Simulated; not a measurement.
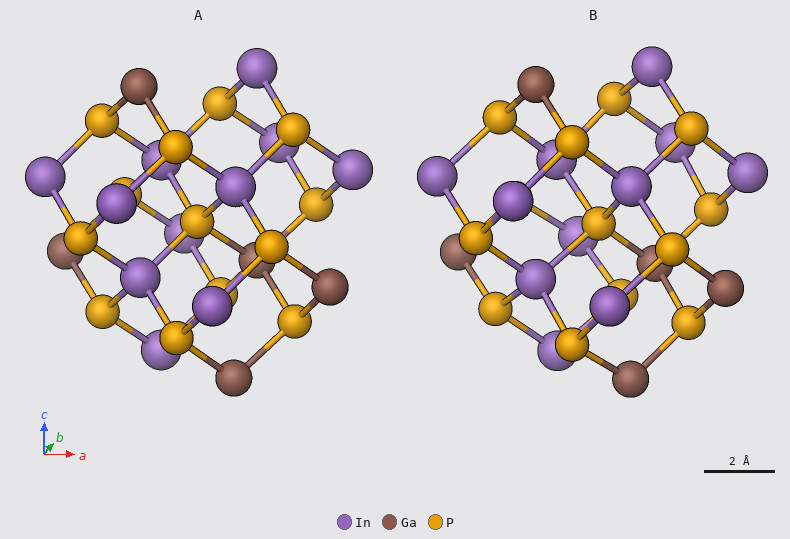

Two geometries of solid In18Ga14P32 (a generated structure, set up in P1), drawn at one scale. One is the start of a relaxation, the other its converged end. Style: ball-and-stick. Shown: the atoms within 5.0 Å of the atom that moves most (axes of the cell of the calculation), slightly off an axis.

Computed with an electronic-structure code, DFT, PBEsol, PAW, plane waves. Set-up: plane-wave cutoff 420 eV; k-point mesh 1 × 1 × 1; mesh shifted by (0.5, 0.5, 0.5); no spin polarisation; cell relaxed at fixed shape; force threshold 0.03 eV/Å; at most 80 steps.

Which one is relaxed?

Answer. Structure B is the relaxed one. After 4 geometry steps the energy has fallen by 56.6 meV per atom. The largest force component goes from 2 to 0.007 eV/Å. The pressure goes from 1.45 to 0.00 GPa. The largest moves relative to the cell, 0.21 Å, are those of P atoms. Largest moves by element: P 0.21 Å, Ga 0.13 Å, In 0.10 Å. Cell: a = b = c 11.369 → 11.385 Å (+0.1 %). Volume +0.4 %. Among the contacts that change: In–P 2.412 → 2.544 Å, Ga–P 2.489 → 2.359 Å, In–P 2.431 → 2.555 Å, Ga–P 2.495 → 2.379 Å. Bond angles that change, for instance: In–P–Ga 107.8° → 114.6°, In–P–In 111.2° → 105.3°, P–In–P 108.2° → 113.8°. The space group stays P1 (No. 1). The run took 6.9 s on 1 × NVIDIA GB300 with 8 threads of Arm Neoverse-V2, peak memory 2.1 GiB.
